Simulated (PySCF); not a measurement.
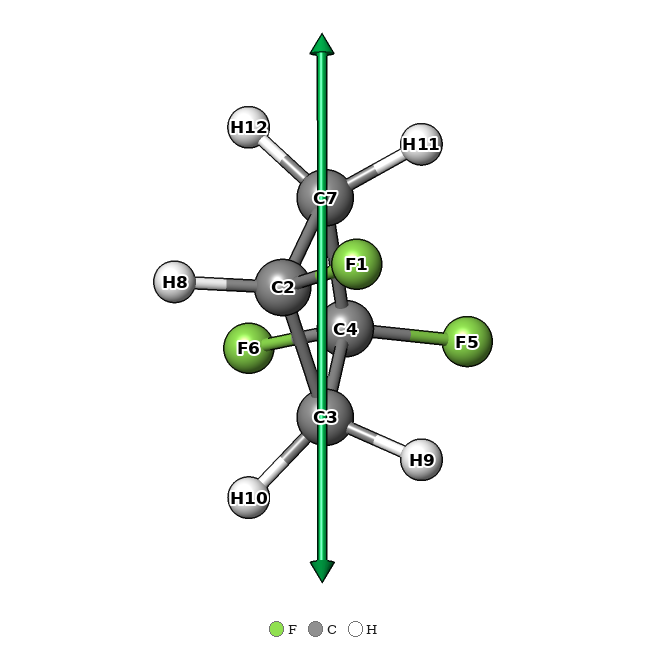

The double arrow shows the direction of the transition dipole to excited singlet state 4 (its length means nothing). Computed geometry: GFN2-xTB optimisation. No frequency run is at hand to confirm it as a minimum. Properties computed with TDDFT B3LYP/def2-SVPD, vertical, gas phase, core orbitals frozen in the response (PySCF 2.14.0).

**Give its energy, strength and character.**

8.78 eV (141 nm), oscillator strength 0.052, mainly HOMO → LUMO+1 (weight 0.93); transition dipole 1.26 D.

Time and hardware: the TDDFT B3LYP/def2-SVPD run behind this (12 atoms in its input) took 46 s of wall time on one thread (processor not recorded).
